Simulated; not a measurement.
TiFe

Input

```
crystal:
  lattice:
    - [2.97, 0.0, 0.0]
    - [0.0, 2.97, 0.0]
    - [0.0, 0.0, 2.97]
  atoms:
    - { symbol: Fe, position: [0.0, 0.0, 0.0] }
    - { symbol: Ti, position: [0.5, 0.5, 0.5] }
scf:
  occupations: { method: gaussian, width: 0.1 }
output:
  forces: true
  stress: true
  eigenvalues: true
  write_density: true
  write_potential: true
  elf: true
  volumetric_format: npy
kpoints:
  mp_grid: { grid: [18, 18, 18] }
hamiltonian:
  xc: pbe
relax:
  f_tol: 0.003
  max_steps: 60
  cell: { stress_tol: 0.02 }
```

Run with:

```sh
dft run input.yaml --threads 4 --pin off --max-ram 8192MiB --backend cpu --events-out ev --progress --plain --runs-dir out
```

Below, planes, directions and counts refer to the conventional cell (a = 2.95 Å, b = 2.95 Å, c = 2.95 Å, α = 90.00°, β = 90.00°, γ = 90.00°).

The fields are those of the relaxed geometry.

Space group Pm-3m; a generated structure, not necessarily the stable one; computed without spin polarisation.

All numbers below come from DFT PBE, scalar-relativistic, plane waves, PAW.

What can the converged valence pseudo-density and electron localisation function tell about the bonding?

Answer. Ti–Fe (2.56 Å): ρ at the midpoint is about 0.31 e/Å³; the ELF is about 0.25 at the midpoint: no localised pair shows between them.

Does the calculation give a band gap?

Answer. It is gapless in this calculation (a metal or semimetal).

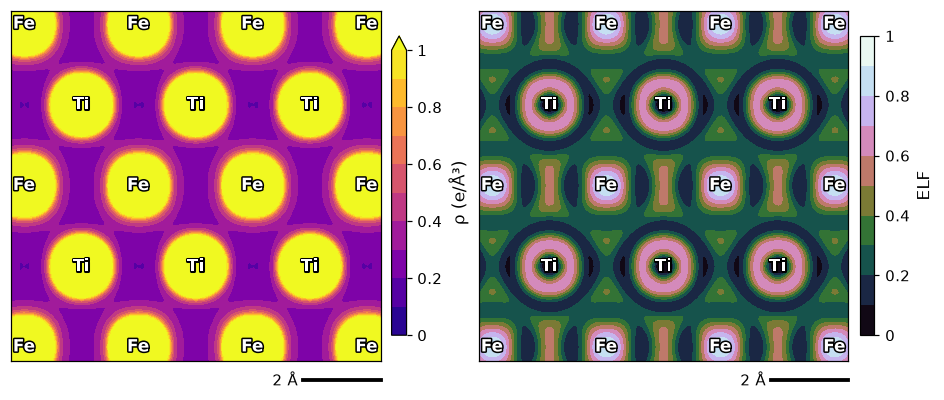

Computed valence pseudo-density and electron localisation function on the (101̄) plane of the conventional cell, in this order. 

Timing: the PBE cell relaxation behind this (2 atoms in its input) took 11 s of wall time on 4 threads of Arm Neoverse N1, with a peak memory of 0.43 GiB. The host was shared with other jobs. The program was a development build.
